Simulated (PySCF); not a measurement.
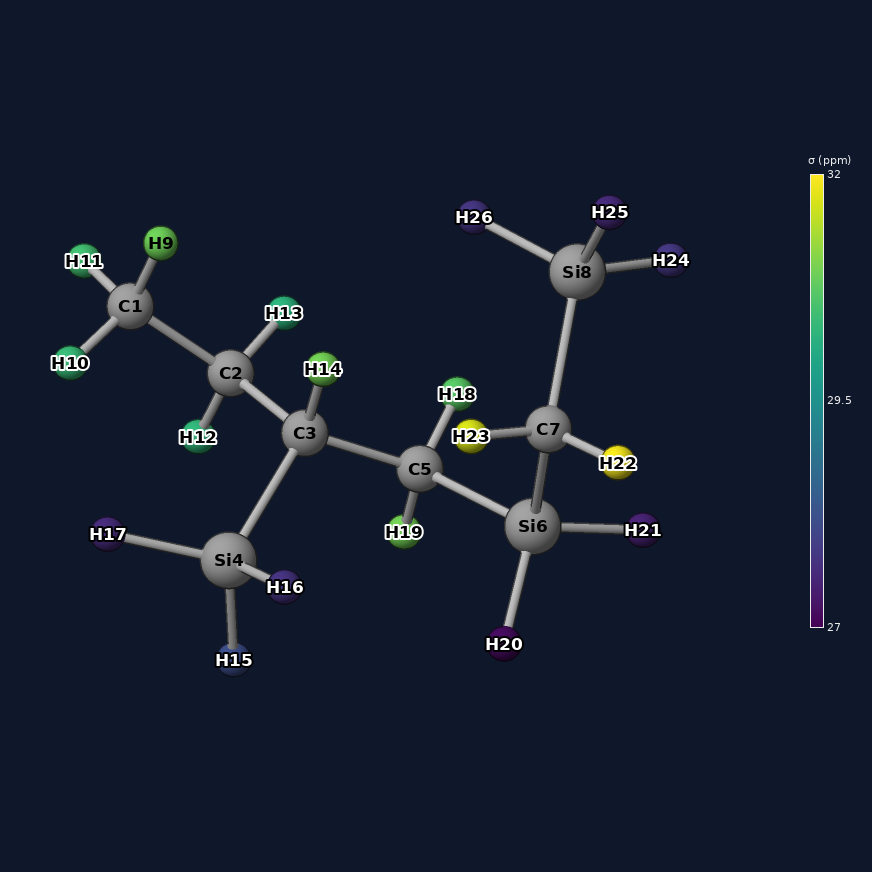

Atoms are coloured by their isotropic NMR shieldings (H only, the others grey). The computed structure is the end point of a GFN2-xTB optimisation. No frequency run is at hand to confirm it as a minimum. Level of theory: GIAO PBE0/pcSseg-1 NMR shielding, non-relativistic, gas phase (PySCF 2.14.0).

Give the isotropic NMR shieldings of the H atoms atom by atom.

```
atom  σ (ppm)
  H9    30.90
 H10    30.37
 H11    30.50
 H12    30.28
 H13    30.23
 H14    30.94
 H15    28.18
 H16    27.74
 H17    27.64
 H18    30.69
 H19    30.93
 H20    27.16
 H21    27.50
 H22    31.92
 H23    31.69
 H24    27.84
 H25    27.61
 H26    27.79
```

The geometry is semi-empirical. Around Si such bond lengths and angles can be off by a tenth of an ångström or more and by several degrees, and values that hang on the shape move with them.

Timing: the PBE0/pcSseg-1 NMR shielding run behind this (26 atoms in its input) needed 1.9 min of wall time on one thread of Arm Neoverse N1, with a peak memory of 1.2 GiB. The host was shared with other jobs, which can slow a run.
